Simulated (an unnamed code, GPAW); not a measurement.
**Ballistic transport through an Al chain with a Si atom bridging one bond, from relaxation to T(E)**

How well does an Al chain with a Si atom bridging one bond conduct once its atoms have relaxed, and how much do cheaper levels lose?

Main program and level: GPAW 26.7.0 and the unnamed code; unnamed-code plane waves; relaxation of the junction with the lead ends held; PAW set soft_1, in the first sound run; inputs show where later runs differ.

## 1. Starting point

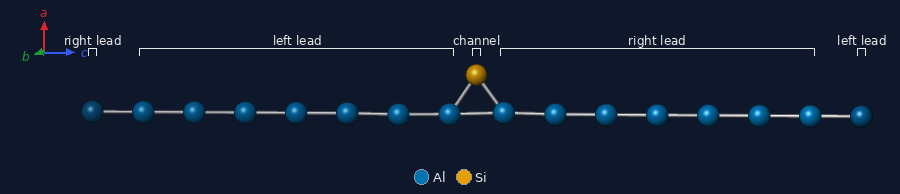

The cell as given, from the side, with the c axis across the page (aluminium blue, silicon orange). Some periodic images of atoms are drawn too.

The cell holds 15 atoms: 14 Al and 1 Si. Cell: a = 9.000 Å, b = 9.000 Å, c = 33.800 Å, α = 90.0°, β = 90.0°, γ = 90.0°. Regions: left lead, 7 atoms (7 Al); channel, 1 atom (1 Si); right lead, 7 atoms (7 Al). Vacuum lies along a and b. The structure is stacked along c, and the current runs across the ab planes.

## 2. Relaxing the atoms

Transmission follows bond lengths closely, so the atoms between the held lead ends are relaxed first, from a slightly shaken start that lets symmetry break.

Contents of input.yaml:

```yaml
crystal:
  lattice:
    - [9.0, 0.0, 0.0]
    - [0.0, 9.0, 0.0]
    - [0.0, 0.0, 33.8]
  atoms:
    - { symbol: Al, position: [0.5, 0.5, 0.0355029586] }
    - { symbol: Al, position: [0.5, 0.5, 0.1065088757] }
    - { symbol: Al, position: [0.5, 0.5, 0.1775147929] }
    - { symbol: Al, position: [0.5, 0.5, 0.2485207101] }
    - { symbol: Al, position: [0.5, 0.5, 0.3195266272] }
    - { symbol: Al, position: [0.4952304233, 0.4968781743, 0.3908821938] }
    - { symbol: Al, position: [0.4982530446, 0.501752054, 0.462255021] }
    - { symbol: Si, position: [0.7024818177, 0.5033902126, 0.4994713178] }
    - { symbol: Al, position: [0.5069802833, 0.5024289631, 0.5379831455] }
    - { symbol: Al, position: [0.500671626, 0.5007165931, 0.6097599273] }
    - { symbol: Al, position: [0.5, 0.5, 0.6804733728] }
    - { symbol: Al, position: [0.5, 0.5, 0.7514792899] }
    - { symbol: Al, position: [0.5, 0.5, 0.8224852071] }
    - { symbol: Al, position: [0.5, 0.5, 0.8934911243] }
    - { symbol: Al, position: [0.5, 0.5, 0.9644970414] }
kpoints:
  mp_grid: { grid: [1, 1, 3] }
hamiltonian:
  xc: pbe
  pseudopotentials: { kind: paw, paw: { folder: soft_1 } }
scf:
  occupations: { method: fermi_dirac, width: 0.1 }
relax:
  f_tol: 0.03
  max_steps: 80
  constraints: [{ sites: [0, 1, 2, 3, 4, 10, 11, 12, 13, 14] }]
```

Started as:

```bash
$ dft run input.yaml --threads 4 --pin off --max-ram 8192MiB --backend cpu --events-out ev --progress --plain --runs-dir out
```

Numbers of over 12 decimals in the logs are rounded to 6 here.

What it wrote:

```text
Engine: dft, x86_64-unknown-linux-gnu
Pseudopotentials: kind: paw
Pseudopotential: Al, paw, valence charge 3, recommended cutoff 420 eV (normal), soft_1/Al.paw
Pseudopotential: Si, paw, valence charge 4, recommended cutoff 420 eV (normal), soft_1/Si.paw
Functional definition: PBE
  parameter kappa = 0.804
  parameter beta = 0.066725
  exchange = pbe_x(kappa = kappa, mu = beta*pi^2/3)
  correlation = pbe_c(beta = beta)
Crystal: 15 atoms, lattice volume = 2737.800 Å³
Basis set: ecut = 420 eV, 53525 PW (Γ), exchange–correlation on 128×128×480 points (8 copies of the dense FFT grid, shifted against one another)
Bands: 38, of which v1, the nominal top of the filled ones, is band 23 counted from 1 (22 counted from 0)
Symmetry: 1 space group operations
Space group: P1 (ITA 1), of the structure as read, at distance tolerance 1.4e-4 Å
k-points: 2 of 3 (time reversal used)
Non-local potential: Al, projectors of the file, l = 0: 2, l = 1: 2, l = 2: 1
Non-local potential: Si, projectors of the file, l = 0: 2, l = 1: 2, l = 2: 1
PAW form: soft (Blöchl's): semilocal exchange-correlation on the pseudo side does not see the compensation charge
PAW one-centre angular grid: Al, 110 points (default); XC on 64 Gauss nodes
PAW one-centre angular grid: Si, 110 points (default); XC on 64 Gauss nodes
Initial density: superposition of atomic densities (neutral atoms: chi_scale 0, normalization atom)
Initial wavefunctions: pseudopotential atomic-orbital guess
Functional: x = pbe(κ = 0.804, μ = 0.219515), c = pbe(β = 0.066725)
SCF iter   1: F=—  HF=-8137.317424 eV  |F-HF|=—  |Δ(HF+E_count)|=         —  Δρ=1.56e-2  dr2=2.15e1  ethr=3.10e-3  ⟨swp⟩=7.5  Hψ=438  notcnv=0
preconditioner: auto → LDOS  [metal: Δε(μ)=0.040 eV  Ē_g=4.279 eV  σ=0.100 eV  W_gap=0.10  n_scr=110 (ndim 8)  ℏωp=4.7 eV  f_vac=0.532  D(μ)=20.76/eV (n_scr^D=84)  β→1.0]
SCF iter   2: F=—  HF=-8134.393669 eV  |F-HF|=—  |Δ(HF+E_count)|=    2.92e0  Δρ=9.98e-3  dr2=1.95e1  ethr=3.10e-3  ⟨swp⟩=5.0  Hψ=275  notcnv=0
SCF iter   3: F=—  HF=-8133.279678 eV  |F-HF|=—  |Δ(HF+E_count)|=    1.11e0  Δρ=2.27e-3  dr2=4.82e-1  ethr=3.10e-3  ⟨swp⟩=3.0  Hψ=214  notcnv=0
SCF iter   4: F=—  HF=-8133.255320 eV  |F-HF|=—  |Δ(HF+E_count)|=   2.44e-2  Δρ=1.08e-3  dr2=7.80e-2  ethr=1.05e-3  ⟨swp⟩=2.0  Hψ=168  notcnv=0
SCF iter   5: F=—  HF=-8133.263709 eV  |F-HF|=—  |Δ(HF+E_count)|=   8.39e-3  Δρ=3.45e-4  dr2=1.76e-2  ethr=1.70e-4  ⟨swp⟩=2.0  Hψ=110  notcnv=0
SCF iter   6: F=—  HF=-8133.264592 eV  |F-HF|=—  |Δ(HF+E_count)|=   8.83e-4  Δρ=1.36e-4  dr2=1.89e-3  ethr=3.83e-5  ⟨swp⟩=2.0  Hψ=125  notcnv=0
SCF iter   7: F=—  HF=-8133.264597 eV  |F-HF|=—  |Δ(HF+E_count)|=   4.78e-6  Δρ=4.78e-5  dr2=2.57e-4  ethr=4.11e-6  ⟨swp⟩=3.0  Hψ=129  notcnv=0
SCF iter   8: F=—  HF=-8133.264597 eV  |F-HF|=—  |Δ(HF+E_count)|=   1.67e-7  Δρ=1.74e-5  dr2=6.75e-5  ethr=5.59e-7  ⟨swp⟩=2.0  Hψ=122  notcnv=0
SCF iter   9: F=-8133.264597 eV  HF=-8133.264599 eV  |F-HF|=1.69e-6  |Δ(HF+E_count)|=   1.62e-6  Δρ=6.32e-6  dr2=3.28e-6  ethr=4.89e-8  ⟨swp⟩=4.0  Hψ=238  notcnv=0
SCF 1 converged in 9 iterations: F = -8133.264597 eV  dr2 = 3.28e-6
  greatest PAW one-centre occupation: 0.710 electrons in one spin orbital (limit 2), on the Si atom at site 7 (counted from 0), in its partial waves of l = 0
relax step   1: F+E_penalty+E_count = -8133.26459693 eV  Δ(F+E_penalty+E_count) = +0.000e0 eV  max|allowed force component| = 2.368e0 eV/Å  Δτ_max = 0.0000 Å  (9 SCF iters, dr2 threshold 2.25e-5 eV, accepted)
Initial density: handed on by an earlier stage of this run
Initial wavefunctions: those handed on with the density
iter 1 solved again at ethr=3.67e-4 eV; its pass at ethr=3.10e-3 eV (dr2=1.69e-1 eV) is discarded
SCF iter   1: F=—  HF=-8133.561669 eV  |F-HF|=—  |Δ(HF+E_count)|=         —  Δρ=1.37e-3  dr2=1.45e-1  ethr=3.67e-4  ⟨swp⟩=1.0  Hψ=321  notcnv=0
preconditioner: auto → LDOS  [metal: Δε(μ)=0.074 eV  Ē_g=3.986 eV  σ=0.100 eV  W_gap=0.18  n_scr=110 (ndim 8)  ℏωp=4.7 eV  f_vac=0.583  D(μ)=20.45/eV (n_scr^D=84)  β→1.0]
SCF iter   2: F=—  HF=-8133.530139 eV  |F-HF|=—  |Δ(HF+E_count)|=   3.15e-2  Δρ=6.43e-4  dr2=4.19e-2  ethr=3.15e-4  ⟨swp⟩=2.5  Hψ=118  notcnv=0
SCF iter   3: F=—  HF=-8133.528658 eV  |F-HF|=—  |Δ(HF+E_count)|=   1.48e-3  Δρ=2.25e-4  dr2=3.72e-3  ethr=9.11e-5  ⟨swp⟩=2.0  Hψ=126  notcnv=0
SCF iter   4: F=—  HF=-8133.528413 eV  |F-HF|=—  |Δ(HF+E_count)|=   2.45e-4  Δρ=1.10e-4  dr2=1.40e-3  ethr=8.10e-6  ⟨swp⟩=2.0  Hψ=118  notcnv=0
SCF iter   5: F=—  HF=-8133.528291 eV  |F-HF|=—  |Δ(HF+E_count)|=   1.22e-4  Δρ=3.16e-5  dr2=8.69e-5  ethr=3.05e-6  ⟨swp⟩=2.0  Hψ=110  notcnv=0
SCF iter   6: F=-8133.528295 eV  HF=-8133.528300 eV  |F-HF|=5.48e-6  |Δ(HF+E_count)|=   9.61e-6  Δρ=1.03e-5  dr2=1.19e-5  ethr=1.89e-7  ⟨swp⟩=5.0  Hψ=242  notcnv=0
SCF 2 converged in 6 iterations: F = -8133.528295 eV  dr2 = 1.19e-5
  greatest PAW one-centre occupation: 0.709 electrons in one spin orbital (limit 2), on the Si atom at site 7 (counted from 0), in its partial waves of l = 0
relax step   2: F+E_penalty+E_count = -8133.52829489 eV  Δ(F+E_penalty+E_count) = -2.637e-1 eV  max|allowed force component| = 9.344e-1 eV/Å  Δτ_max = 0.1931 Å  (6 SCF iters, dr2 threshold 1.00e-4 eV, accepted)
iter 1 solved again at ethr=1.12e-3 eV; its pass at ethr=3.10e-3 eV (dr2=5.16e-1 eV) is discarded
SCF iter   1: F=—  HF=-8133.748756 eV  |F-HF|=—  |Δ(HF+E_count)|=         —  Δρ=1.82e-3  dr2=5.05e-1  ethr=1.12e-3  ⟨swp⟩=1.0  Hψ=400  notcnv=0
preconditioner: auto → LDOS  [metal: Δε(μ)=0.100 eV  Ē_g=3.987 eV  σ=0.100 eV  W_gap=0.24  n_scr=110 (ndim 8)  ℏωp=4.7 eV  f_vac=0.582  D(μ)=19.42/eV (n_scr^D=68)  β→1.0]
SCF iter   2: F=—  HF=-8133.698618 eV  |F-HF|=—  |Δ(HF+E_count)|=   5.01e-2  Δρ=7.91e-4  dr2=7.48e-2  ethr=1.10e-3  ⟨swp⟩=2.0  Hψ=147  notcnv=0
SCF iter   3: F=—  HF=-8133.696845 eV  |F-HF|=—  |Δ(HF+E_count)|=   1.77e-3  Δρ=2.49e-4  dr2=5.53e-3  ethr=1.63e-4  ⟨swp⟩=2.0  Hψ=110  notcnv=0
SCF iter   4: F=—  HF=-8133.696861 eV  |F-HF|=—  |Δ(HF+E_count)|=   1.64e-5  Δρ=9.88e-5  dr2=8.31e-4  ethr=1.20e-5  ⟨swp⟩=2.0  Hψ=110  notcnv=0
SCF iter   5: F=—  HF=-8133.696911 eV  |F-HF|=—  |Δ(HF+E_count)|=   4.96e-5  Δρ=3.50e-5  dr2=1.24e-4  ethr=1.81e-6  ⟨swp⟩=2.0  Hψ=122  notcnv=0
SCF iter   6: F=-8133.696915 eV  HF=-8133.696918 eV  |F-HF|=3.25e-6  |Δ(HF+E_count)|=   7.27e-6  Δρ=1.14e-5  dr2=1.32e-5  ethr=1.19e-7  ⟨swp⟩=4.0  Hψ=276  notcnv=0
SCF 3 converged in 6 iterations: F = -8133.696915 eV  dr2 = 1.32e-5
relax step   3: F+E_penalty+E_count = -8133.69691498 eV  Δ(F+E_penalty+E_count) = -1.686e-1 eV  max|allowed force component| = 7.574e-1 eV/Å  Δτ_max = 0.2000 Å  (6 SCF iters, dr2 threshold 5.46e-5 eV, accepted)
[...]
relax step   4: F+E_penalty+E_count = -8133.83274299 eV  Δ(F+E_penalty+E_count) = -1.358e-1 eV  max|allowed force component| = 1.744e-1 eV/Å  Δτ_max = 0.1994 Å  (6 SCF iters, dr2 threshold 8.93e-5 eV, accepted)
[...]
relax step   5: F+E_penalty+E_count = -8133.89583339 eV  Δ(F+E_penalty+E_count) = -6.309e-2 eV  max|allowed force component| = 8.553e-2 eV/Å  Δτ_max = 0.2000 Å  (8 SCF iters, dr2 threshold 1.90e-6 eV, accepted)
[...]
relax step   6: F+E_penalty+E_count = -8133.90151623 eV  Δ(F+E_penalty+E_count) = -5.683e-3 eV  max|allowed force component| = 9.944e-2 eV/Å  Δτ_max = 0.0741 Å  (9 SCF iters, accepted)
[...]
relax step   7: F+E_penalty+E_count = -8133.90156784 eV  Δ(F+E_penalty+E_count) = -5.162e-5 eV  max|allowed force component| = 7.972e-2 eV/Å  Δτ_max = 0.0457 Å  (6 SCF iters, dr2 threshold 2.38e-6 eV, accepted)
[...]
relax step   8: F+E_penalty+E_count = -8133.90304943 eV  Δ(F+E_penalty+E_count) = -1.482e-3 eV  max|allowed force component| = 6.513e-3 eV/Å  Δτ_max = 0.0363 Å  (6 SCF iters, dr2 threshold 4.08e-6 eV, accepted)
iter 1 solved again at ethr=2.98e-9 eV; its pass at ethr=3.10e-3 eV (dr2=1.37e-6 eV) is discarded
SCF iter   1: F=—  HF=-8133.903300 eV  |F-HF|=—  |Δ(HF+E_count)|=         —  Δρ=3.79e-6  dr2=1.37e-6  ethr=2.98e-9  ⟨swp⟩=1.0  Hψ=200  notcnv=0
preconditioner: auto → LDOS  [metal: Δε(μ)=0.100 eV  Ē_g=3.915 eV  σ=0.100 eV  W_gap=0.24  n_scr=110 (ndim 8)  ℏωp=4.7 eV  f_vac=0.576  D(μ)=19.31/eV (n_scr^D=68)  β→1.0]
SCF iter   2: F=—  HF=-8133.903050 eV  |F-HF|=—  |Δ(HF+E_count)|=   2.50e-4  Δρ=2.47e-6  dr2=5.86e-7  ethr=2.98e-9  ⟨swp⟩=2.5  Hψ=124  notcnv=0
SCF iter   3: F=—  HF=-8133.903050 eV  |F-HF|=—  |Δ(HF+E_count)|=   6.03e-8  Δρ=1.38e-6  dr2=1.96e-7  ethr=1.27e-9  ⟨swp⟩=2.0  Hψ=110  notcnv=0
SCF iter   4: F=-8133.903050 eV  HF=-8133.903050 eV  |F-HF|=3.90e-8  |Δ(HF+E_count)|=  5.68e-10  Δρ=9.02e-7  dr2=6.70e-8  ethr=2.17e-10  ⟨swp⟩=5.0  Hψ=252  notcnv=0
SCF 9 converged in 4 iterations: F = -8133.903050 eV  dr2 = 6.70e-8
relax step   9: F+E_penalty+E_count = -8133.90305010 eV  Δ(F+E_penalty+E_count) = -6.708e-7 eV  max|allowed force component| = 6.639e-3 eV/Å  Δτ_max = 0.0000 Å  (4 SCF iters, accepted)
SCF converged after 4 iterations
Free energy (F): -8133.903050 eV
Harris-Foulkes:  -8133.903050 eV  (|F-HF|=3.90e-8)
Internal energy: -8133.265574 eV  (E = F + TS)
E sigma→0 (E₀):  -8133.584312 eV
Entropy (-TS):   -0.637476 eV (-42.498 meV/atom)
Fermi energy:    -3.025016 eV
--- Per-component energies (eV) ---
  E_band       = -280.775826
  E_kinetic    = 300.918245
  E_local      = -1511.929941  (includes V_loc(G=0)·N_el)
  E_nonlocal   = 174.541937
  E_hartree    = 602.009734
  E_xc         = -541.128181
  E_vxc        = -397.021818  (∫ρ·V_xc dr)
  E_paw        = -7083.811954  (= ΣΔE_a)
  E_vpaw       = -51.303908  (= ΣTr[D̂ρ^β])
  E_aug_tail   = 0.000020  (compensation charges beyond the density's cutoff)
  E_ewald      = -73.865435
  E_smearing   = -0.637476  (= −TS)
  E_closure    = -0.000000  (closes the sum)
  Σ components = -8133.903050   (vs F -8133.903050, Δ=0.00e0)
--- Forces (eV/Å), atoms counted from 1 ---
  atom   1  Al     0.00038555     0.00000327    -0.01248402
  atom   2  Al    -0.03202215    -0.00041469    -0.02253154
  atom   3  Al     0.12083506     0.00188336    -0.05828832
  atom   4  Al    -0.20864468    -0.00360973    -0.17647284
  atom   5  Al     0.11496540     0.00273546     0.74917335
  atom   6  Al    -0.00030894     0.00055371    -0.00388793
  atom   7  Al    -0.00272767    -0.00035849    -0.00531696
  atom   8  Si     0.00663923    -0.00077435    -0.00084174
  atom   9  Al    -0.00245600    -0.00166695     0.00367155
  atom  10  Al     0.00361960     0.00102707    -0.00208127
  atom  11  Al     0.10562902     0.00295741    -0.59461667
  atom  12  Al    -0.18698677    -0.00382940     0.07315369
  atom  13  Al     0.10753321     0.00194532     0.03129259
  atom  14  Al    -0.03037349    -0.00040983     0.02066655
  atom  15  Al     0.00379234    -0.00003906    -0.00146043
  max |Σ_I F_I| component: 1.20e-4 eV/Å
--- Relaxed structure (9 steps of the walk, 9 accepted, 0 SCFs on fresh bases) ---
  F+E_penalty+E_count = -8133.90305010 eV   max|allowed force component| = 6.639e-3 eV/Å
  atoms:
    - { symbol: Al, position: [0.5, 0.5, 0.0355029586] }
    - { symbol: Al, position: [0.5, 0.5, 0.1065088757] }
    - { symbol: Al, position: [0.5, 0.5, 0.1775147929] }
    - { symbol: Al, position: [0.5, 0.5, 0.2485207101] }
    - { symbol: Al, position: [0.5, 0.5, 0.3195266272] }
    - { symbol: Al, position: [0.404976, 0.498805, 0.389564] }
    - { symbol: Al, position: [0.561520, 0.502358, 0.453884] }
    - { symbol: Si, position: [0.762614, 0.506611, 0.497028] }
    - { symbol: Al, position: [0.566716, 0.502687, 0.541450] }
    - { symbol: Al, position: [0.431841, 0.499167, 0.608795] }
    - { symbol: Al, position: [0.5, 0.5, 0.6804733728] }
    - { symbol: Al, position: [0.5, 0.5, 0.751479] }
    - { symbol: Al, position: [0.5, 0.5, 0.8224852071] }
    - { symbol: Al, position: [0.5, 0.5, 0.8934911243] }
    - { symbol: Al, position: [0.5, 0.5, 0.9644970414] }
```

Elapsed: 40 s, on 4 threads of Intel Xeon Platinum 8488C (Sapphire Rapids), shared host; peak memory 1.9 GiB.

The steps of the relaxation:

| step | energy less that of the first step (eV) | largest force component (eV/Å) |
| --- | --- | --- |
| 1 | 0.0000 | 2.3683 |
| 2 | -0.2637 | 0.9344 |
| 3 | -0.4323 | 0.7574 |
| 4 | -0.5681 | 0.1744 |
| 5 | -0.6312 | 0.0855 |
| 6 | -0.6369 | 0.0994 |
| 7 | -0.6370 | 0.0797 |
| 8 | -0.6385 | 0.0065 |
| 9 | -0.6385 | 0.0066 |

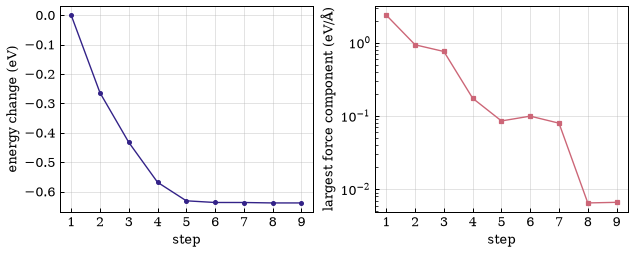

Energy and largest force along the relaxation.

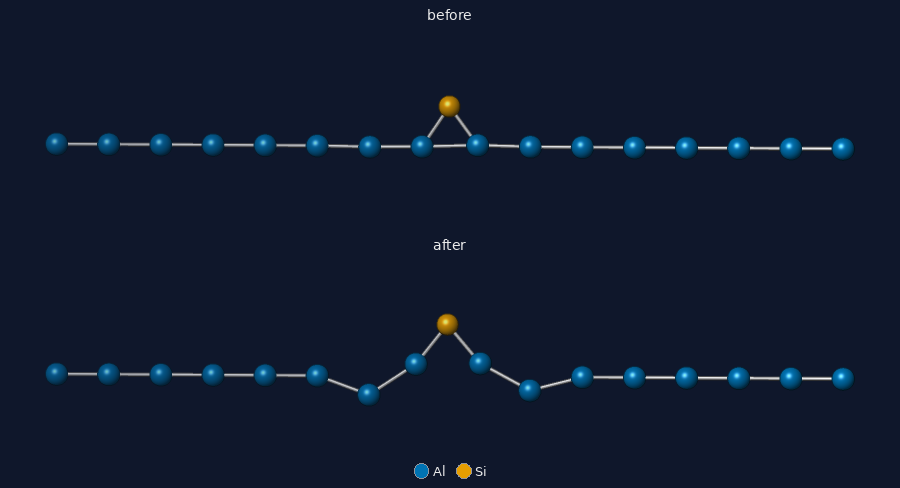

The structure before and after the relaxation, drawn at the same scale.

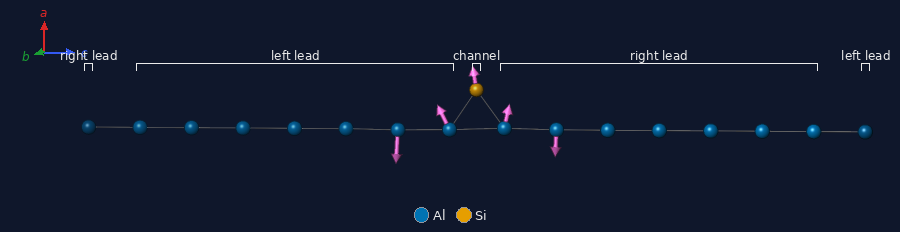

Displacements in the relaxation, exaggerated; the longest in the cell stands for 0.81 Å. Some periodic images of atoms are drawn too.

The atoms that moved most (Å):

| atom | dx | dy | dz | length |
| --- | --- | --- | --- | --- |
| Al6 | -0.812 | 0.017 | -0.045 | 0.814 |
| Al7 | 0.569 | 0.005 | -0.283 | 0.636 |
| Al10 | -0.619 | -0.014 | -0.033 | 0.620 |
| Al9 | 0.538 | 0.002 | 0.117 | 0.550 |
| Si8 | 0.541 | 0.029 | -0.083 | 0.548 |

The relaxed structure:

```cif
data_structure
_symmetry_space_group_name_H-M 'P 1'
_symmetry_Int_Tables_number 1
_cell_length_a 9.0000
_cell_length_b 9.0000
_cell_length_c 33.8000
_cell_angle_alpha 90.000
_cell_angle_beta 90.000
_cell_angle_gamma 90.000
_cell_volume 2737.80
loop_
_atom_site_label
_atom_site_type_symbol
_atom_site_fract_x
_atom_site_fract_y
_atom_site_fract_z
_atom_site_occupancy
Al1 Al 0.50000 0.50000 0.03550 1
Al2 Al 0.50000 0.50000 0.10651 1
Al3 Al 0.50000 0.50000 0.17751 1
Al4 Al 0.50000 0.50000 0.24852 1
Al5 Al 0.50000 0.50000 0.31953 1
Al6 Al 0.40498 0.49881 0.38956 1
Al7 Al 0.56152 0.50236 0.45388 1
Si8 Si 0.76261 0.50661 0.49703 1
Al9 Al 0.56672 0.50269 0.54145 1
Al10 Al 0.43184 0.49917 0.60879 1
Al11 Al 0.50000 0.50000 0.68047 1
Al12 Al 0.50000 0.50000 0.75148 1
Al13 Al 0.50000 0.50000 0.82249 1
Al14 Al 0.50000 0.50000 0.89349 1
Al15 Al 0.50000 0.50000 0.96450 1
```

This step gave:

```yaml
free_energy: -8133.9031 eV
smearing_term_ts: 0.6375 eV
symmetry_operations: 1
```

The relaxation lowered the energy of the cell by 0.638 eV.

[end of part 1 of 3]

[Logs are printed without paths, hosts, clocks, repeated set-up lines and the standing remarks that a program may print on its own settings, such as how far it seeks lower states.]

[Hosts, paths, dates, database ids (printed as entryN), source tags and the programs' standing remarks are cut or masked in the printed files.]
